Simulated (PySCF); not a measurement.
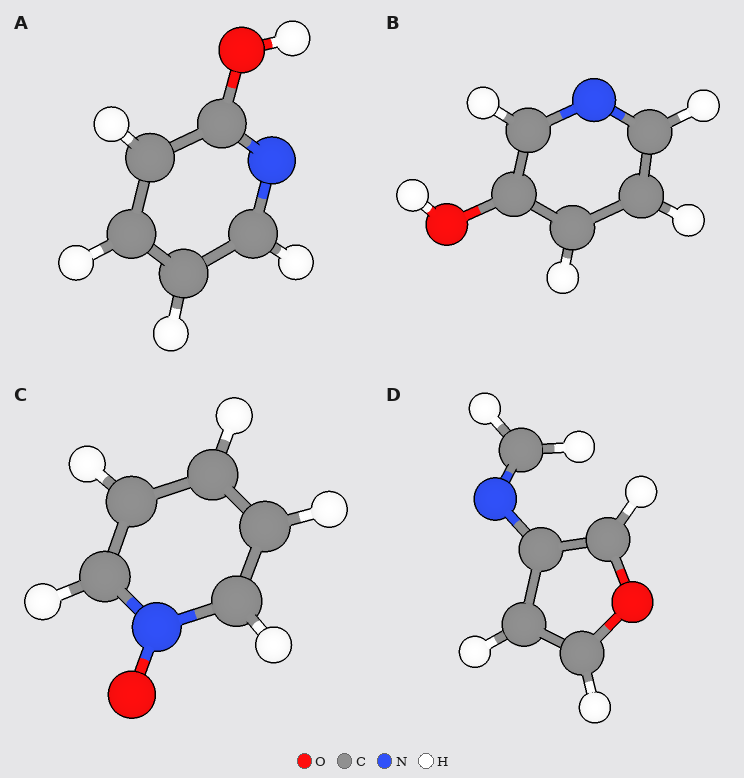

Figure drawn from computed geometries.

```xyz
12
charge 0, multiplicity 1
C     2.3490    0.1340    0.1467
N     1.3245    0.7471    0.5717
C     0.0585    0.2357    0.3202
C    -1.1084    1.0213    0.0342
C    -2.1299    0.1325   -0.0956
O    -1.6948   -1.1267    0.1161
C    -0.3716   -1.0687    0.3591
H     3.3465    0.5182    0.4009
H     2.2979   -0.7754   -0.4830
H    -1.1488    2.1027   -0.0694
H    -3.1871    0.2420   -0.3239
H     0.1230   -2.0026    0.6122
```

Which panel shows the molecule in this file?

Answer. D. The file holds C5H5NO, `C=Nc1ccoc1`.

Time and hardware: 4 timed runs behind this (inputs of 12 atoms) took 23 to 62 s of wall time each, on one thread (processor not recorded).
